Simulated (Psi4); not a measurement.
# PBE/6-31G(d) (spherical functions) run of C3H4O2 (methylglyoxal)

What is the energy change on altering one bond length of C3H4O2 (methylglyoxal) at PBE/6-31G* (spherical functions)? 

The calculation is run with Psi4 1.11.

1 further run of the same task is left out (it didn't finish). Runs told in other sessions of the task aren't counted.

## Step 1: Starting point

C3H4O2 has 9 atoms, charge 0, and is taken as a singlet. SMILES: `CC(=O)C=O`. Geometry: relaxed at PBE0-D4/def2-TZVP. This is one conformer, not always the lowest.

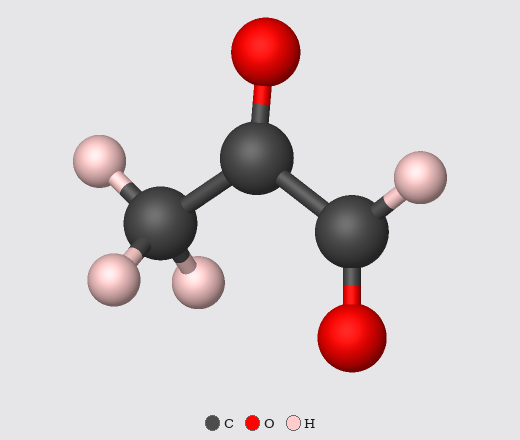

The structure, seen from a chosen angle (carbon dark grey, oxygen red, hydrogen pink).

## Step 2: A single-point energy at PBE/6-31G(d) (spherical functions)

Input file calc.inp:

```
memory 2.2 GB

molecule m {
  0 1
  C     -0.026940    -0.969690    -0.648570
  C      0.468890    -0.038440     0.405630
  O      1.407850    -0.244660     1.131550
  C     -0.277070     1.286110     0.575670
  O     -1.223590     1.597530    -0.088290
  H     -1.078370    -1.207630    -0.467720
  H      0.574650    -1.875840    -0.660340
  H      0.007560    -0.474410    -1.622670
  H      0.147010     1.927040     1.374730
  symmetry c1
  no_reorient
  no_com
}

set globals {
  basis                6-31G*
  puream               true
  e_convergence        1e-09
  d_convergence        1e-08
  scf_type             pk
  dft_radial_points    99
  dft_spherical_points 590
}

e, wfn = energy("pbe", return_wfn=True)
oeprop(wfn, "MAYER_INDICES", "DIPOLE", "MULLIKEN_CHARGES", title="PBE")
print_variables()
```

Launch:

```sh
psi4 calc.inp calc.out -n 1
```

calc.out:

```text
Psi4 1.11 release

   => Loading Basis Set <=

    Name: 6-31G*
    Role: ORBITAL
    Keyword: BASIS

         ---------------------------------------------------------
                                   SCF
                              RKS Reference
                        1 Threads,   2098 MiB Core
         ---------------------------------------------------------

  ==> Geometry <==

    Molecular point group: c1
    Full point group: C1

    Geometry (in Angstrom), charge = 0, multiplicity = 1:

       Center              X                  Y                   Z               Mass
    ------------   -----------------  -----------------  -----------------  -----------------
         C           -0.026940000000    -0.969690000000    -0.648570000000    12.000000000000
         C            0.468890000000    -0.038440000000     0.405630000000    12.000000000000
         O            1.407850000000    -0.244660000000     1.131550000000    15.994914619570
         C           -0.277070000000     1.286110000000     0.575670000000    12.000000000000
         O           -1.223590000000     1.597530000000    -0.088290000000    15.994914619570
         H           -1.078370000000    -1.207630000000    -0.467720000000     1.007825032230
         H            0.574650000000    -1.875840000000    -0.660340000000     1.007825032230
         H            0.007560000000    -0.474410000000    -1.622670000000     1.007825032230
         H            0.147010000000     1.927040000000     1.374730000000     1.007825032230

  Running in c1 symmetry.

  Rotational constants: A =      0.25585  B =      0.14642  C =      0.09474 [cm^-1]
  Rotational constants: A =   7670.20390  B =   4389.67797  C =   2840.11957 [MHz]
  Nuclear repulsion =  160.594026032658036

  Charge       = 0
  Multiplicity = 1
  Electrons    = 38
  Nalpha       = 19
  Nbeta        = 19

  ==> Algorithm <==

  SCF Algorithm Type is PK.
  DIIS enabled.
  MOM disabled.
  Fractional occupation disabled.
  Guess Type is SAD.
  Energy threshold   = 1.00e-09
  Density threshold  = 1.00e-08
  Integral threshold = 1.00e-12

  ==> Primary Basis <==

  Basis Set: 6-31G*
    Blend: 6-31G*
    Number of shells: 38
    Number of basis functions: 78
    Number of Cartesian functions: 83
    Spherical Harmonics?: true
    Max angular momentum: 2

  ==> DFT Potential <==

   => LibXC <=

    Version 7.1.2

   => Composite Functional: PBE <=

    PBE GGA Exchange-Correlation Functional

    Deriv               =              1
    GGA                 =           TRUE
    Meta                =          FALSE

    Exchange Hybrid     =          FALSE
    MP2 Hybrid          =          FALSE

   => Exchange Functionals <=

    1.0000     XC_GGA_X_PBE

   => Correlation Functionals <=

    1.0000     XC_GGA_C_PBE

   => LibXC Density Thresholds  <==

    XC_GGA_C_PBE:  1.00E-12
    XC_GGA_X_PBE:  1.00E-15

   => Molecular Quadrature <=

    Radial Scheme          =       TREUTLER
    Pruning Scheme         =           NONE
    Nuclear Scheme         =       TREUTLER

    Blocking Scheme        =         OCTREE
    BS radius alpha        =              1
    Pruning alpha          =              1
    Radial Points          =             99
    Spherical Points       =            590
    Total Points           =         492287
    Total Blocks           =           3518
    Max Points             =            256
    Max Functions          =             77
    Weights Tolerance      =       1.00E-15

  ==> Integral Setup <==

  Using in-core PK algorithm.
   Calculation information:
      Number of atoms:                   9
      Number of AO shells:              38
      Number of primitives:             91
      Number of atomic orbitals:        83
      Number of basis functions:        78

      Integral cutoff                 1.00e-12
      Number of threads:                 1

  Performing in-core PK
  Using 9495642 doubles for integral storage.
  We computed 260716 shell quartets total.
  Whereas there are 274911 unique shell quartets.

  ==> DiskJK: Disk-Based J/K Matrices <==

    J tasked:                  Yes
    K tasked:                   No
    wK tasked:                  No
    Memory [MiB]:              615
    Schwarz Cutoff:          1E-12

  Cached 100.0% of DFT collocation blocks in 0.935 [GiB].

  Minimum eigenvalue in the overlap matrix is 4.7941555775E-03.
  Reciprocal condition number of the overlap matrix is 9.8987646602E-04.
    Using symmetric orthogonalization.

  ==> Pre-Iterations <==

  SCF Guess: Superposition of Atomic Densities via on-the-fly atomic UHF (no occupation information).

   -------------------------
    Irrep   Nso     Nmo
   -------------------------
     A         78      78
   -------------------------
    Total      78      78
   -------------------------

  ==> Iterations <==

                        Total Energy        Delta E     RMS |[F,P]|

   @RKS iter SAD:  -266.33270954232592   -2.66333e+02   0.00000e+00
   @RKS iter   1:  -266.52403278114866   -1.91323e-01   1.05087e-02 ADIIS/DIIS
   @RKS iter   2:  -266.03903895350504    4.84994e-01   1.71339e-02 ADIIS/DIIS
   @RKS iter   3:  -266.74958288503944   -7.10544e-01   5.50309e-03 ADIIS/DIIS
   @RKS iter   4:  -266.82858975071503   -7.90069e-02   1.42630e-03 ADIIS/DIIS
   @RKS iter   5:  -266.83363983706460   -5.05009e-03   3.13933e-04 ADIIS/DIIS
   @RKS iter   6:  -266.83393646167411   -2.96625e-04   7.15396e-05 DIIS
   @RKS iter   7:  -266.83394983956492   -1.33779e-05   2.90488e-05 DIIS
   @RKS iter   8:  -266.83395157470665   -1.73514e-06   1.43419e-05 DIIS
   @RKS iter   9:  -266.83395206825696   -4.93550e-07   1.98175e-06 DIIS
   @RKS iter  10:  -266.83395207907739   -1.08204e-08   6.50474e-07 DIIS
   @RKS iter  11:  -266.83395208028674   -1.20934e-09   5.64243e-08 DIIS
   @RKS iter  12:  -266.83395208029583   -9.09495e-12   8.45928e-09 DIIS
  Energy and wave function converged.

  ==> Post-Iterations <==

   Electrons on quadrature grid:
      Ntotal   =   38.0000006958 ; deviation = 6.958e-07

    Orbital Energies [Eh]
    ---------------------

    Doubly Occupied:

       1A    -18.797649     2A    -18.785970     3A     -9.991421
       4A     -9.988412     5A     -9.900584     6A     -0.992301
       7A     -0.976015     8A     -0.696286     9A     -0.606606
      10A     -0.492192    11A     -0.436861    12A     -0.421470
      13A     -0.415193    14A     -0.381762    15A     -0.367509
      16A     -0.361545    17A     -0.335345    18A     -0.261865
      19A     -0.201871

    Virtual:

      20A     -0.126465    21A     -0.005809    22A      0.086074
      23A      0.099158    24A      0.128593    25A      0.136874
      26A      0.188867    27A      0.210636    28A      0.277019
      29A      0.289533    30A      0.467806    31A      0.485946
      32A      0.514001    33A      0.528513    34A      0.594957
      35A      0.618806    36A      0.622648    37A      0.643516
      38A      0.707682    39A      0.774933    40A      0.785233
      41A      0.786321    42A      0.807917    43A      0.861635
      44A      0.888745    45A      0.918242    46A      0.932019
      47A      0.936379    48A      1.012598    49A      1.040683
      50A      1.083006    51A      1.251960    52A      1.260200
      53A      1.332822    54A      1.437771    55A      1.541235
      56A      1.617960    57A      1.631636    58A      1.641888
      59A      1.668757    60A      1.723996    61A      1.735359
      62A      1.840263    63A      1.862780    64A      1.905982
      65A      1.974318    66A      2.038877    67A      2.055065
      68A      2.144754    69A      2.248664    70A      2.256422
      71A      2.376488    72A      2.437598    73A      2.485453
      74A      2.521478    75A      2.787757    76A      2.864064
      77A      2.914912    78A      2.959520

    Final Occupation by Irrep:
              A
    DOCC [    19 ]
    NA   [    19 ]
    NB   [    19 ]

  @RKS Final Energy:  -266.83395208029583

   => Energetics <=

    Nuclear Repulsion Energy =            160.5940260326580358
    One-Electron Energy =                -681.2978424417055976
    Two-Electron Energy =                 288.4801335435399210
    DFT Exchange-Correlation Energy =     -34.6102692147881399
    Empirical Dispersion Energy =           0.0000000000000000
    VV10 Nonlocal Energy =                  0.0000000000000000
    Total Energy =                       -266.8339520802958305

Computation Completed

Properties will be evaluated at   0.000000,   0.000000,   0.000000 [a0]

Properties computed using the SCF density matrix

 Multipole Moments:

 ------------------------------------------------------------------------------------
     Multipole            Electronic (a.u.)      Nuclear  (a.u.)        Total (a.u.)
 ------------------------------------------------------------------------------------

 L = 1.  Multiply by 2.5417464519 to convert [e a0] to [Debye]
 Dipole X            :         -4.1090493            3.9952779           -0.1137714
 Dipole Y            :        -20.7823397           20.5224257           -0.2599140
 Dipole Z            :        -17.2192918           16.9441537           -0.2751381
 Magnitude           :                                                    0.3952217

 ------------------------------------------------------------------------------------

	total time  =         11 seconds =       0.18 minutes

Properties will be evaluated at   0.000000,   0.000000,   0.000000 [a0]

Properties computed using the PBE density matrix

 Multipole Moments:

 ------------------------------------------------------------------------------------
     Multipole            Electronic (a.u.)      Nuclear  (a.u.)        Total (a.u.)
 ------------------------------------------------------------------------------------

 L = 1.  Multiply by 2.5417464519 to convert [e a0] to [Debye]
 Dipole X            :         -4.1090493            3.9952779           -0.1137714
 Dipole Y            :        -20.7823397           20.5224257           -0.2599140
 Dipole Z            :        -17.2192918           16.9441537           -0.2751381
 Magnitude           :                                                    0.3952217

 ------------------------------------------------------------------------------------
  Mulliken Charges: (a.u.)
   Center  Symbol    Alpha    Beta     Spin     Total
       1     C     3.29005  3.29005  0.00000 -0.58010
       2     C     2.83106  2.83106  0.00000  0.33787
       3     O     4.16761  4.16761  0.00000 -0.33521
       4     C     2.93479  2.93479  0.00000  0.13042
       5     O     4.14587  4.14587  0.00000 -0.29173
       6     H     0.39786  0.39786  0.00000  0.20429
       7     H     0.40124  0.40124  0.00000  0.19753
       8     H     0.39776  0.39776  0.00000  0.20447
       9     H     0.43377  0.43377  0.00000  0.13246

   Total alpha = 19.00000, Total beta = 19.00000, Total charge = -0.00000

  Mayer Bond Indices:

  Irrep: 1 Size: 9 x 9

                 1                   2                   3                   4                   5

    1     0.00000000000000     0.98678109858901     0.01121189277922    -0.01590118682228     0.02279783911080
    2     0.98678109858901     0.00000000000000     1.94830932854005     0.85753355419479     0.02834482218887
    3     0.01121189277922     1.94830932854005     0.00000000000000     0.06374272439326     0.04706216032724
    4    -0.01590118682228     0.85753355419479     0.06374272439326     0.00000000000000     2.01170210386430
    5     0.02279783911080     0.02834482218887     0.04706216032724     2.01170210386430     0.00000000000000
    6     0.90987471737267     0.00511501158865     0.02349851375284     0.00022077837395     0.00308232246454
    7     0.92812975779740    -0.00319838465486     0.01039971668340     0.01025874395395     0.00103971873974
    8     0.90958427965834     0.00528988147005     0.02377156075927     0.00016665086565     0.00264958665979
    9     0.01464571464962    -0.00055554064709     0.01465434338431     0.86013673417569     0.03838847926224

                 6                   7                   8                   9

    1     0.90987471737267     0.92812975779740     0.90958427965834     0.01464571464962
    2     0.00511501158865    -0.00319838465486     0.00528988147005    -0.00055554064709
    3     0.02349851375284     0.01039971668340     0.02377156075927     0.01465434338431
    4     0.00022077837395     0.01025874395395     0.00016665086565     0.86013673417569
    5     0.00308232246454     0.00103971873974     0.00264958665979     0.03838847926224
    6     0.00000000000000    -0.00910577444056    -0.01090601788970     0.00004713640970
    7    -0.00910577444056     0.00000000000000    -0.00914732506735     0.00131862227630
    8    -0.01090601788970    -0.00914732506735     0.00000000000000     0.00003183726792
    9     0.00004713640970     0.00131862227630     0.00003183726792     0.00000000000000

  Atomic Valences:

 #  #
 Irrep: 1
      1:    3.767124113134778
      2:    3.827619771269474
      3:    2.142650240619584
      4:    3.787860102999317
      5:    2.155067032617517
      6:    0.921826687632092
      7:    0.929695075288004
      8:    0.921440453723972
      9:    0.928667326778682

  Variable Map:
  ----------------------------------------------------------------------------
  "CURRENT ENERGY"              =>    -266.833952080296
  "CURRENT REFERENCE ENERGY"    =>    -266.833952080296
  "DD SOLVATION ENERGY"         =>       0.000000000000
  "DFT FUNCTIONAL TOTAL ENERGY" =>    -266.833952080296
  "DFT TOTAL ENERGY"            =>    -266.833952080296
  "DFT VV10 ENERGY"             =>       0.000000000000
  "DFT XC ENERGY"               =>     -34.610269214788
  "GRID ELECTRONS ALPHA"        =>      19.000000347921
  "GRID ELECTRONS BETA"         =>      19.000000347921
  "GRID ELECTRONS TOTAL"        =>      38.000000695841
  "NUCLEAR REPULSION ENERGY"    =>     160.594026032658
  "ONE-ELECTRON ENERGY"         =>    -681.297842441706
  "PCM POLARIZATION ENERGY"     =>       0.000000000000
  "PE ENERGY"                   =>       0.000000000000
  "SCF ITERATION ENERGY"        =>    -266.833952080296
  "SCF ITERATIONS"              =>      12.000000000000
  "SCF TOTAL ENERGY"            =>    -266.833952080296
  "TWO-ELECTRON ENERGY"         =>     288.480133543540
  "XC GRID RADIAL POINTS"       =>      99.000000000000
  "XC GRID SPHERICAL POINTS"    =>     590.000000000000
  "XC GRID TOTAL POINTS"        =>  492287.000000000000

  Array Variable Map:
  ----------------------------------------------------------------------------
  "CURRENT DIPOLE"              =>      -0.113771397525 ... -0.275138073770 1 by 3
  "PBE DIPOLE"                  =>      -0.113771397525 ... -0.275138073770 1 by 3
  "SCF DIPOLE"                  =>      -0.113771397525 ... -0.275138073770 1 by 3
  "SCF TOTAL ENERGIES"          =>    -266.332709542326 ... -266.833952080296 1 by 13

    Psi4 run time: 0:00:11.23
```

It took 12 s on 1 thread of AMD EPYC 9R45 (Zen 5), shared host; peak memory 1.3 GiB.

(Continued in part 2 of 2.)
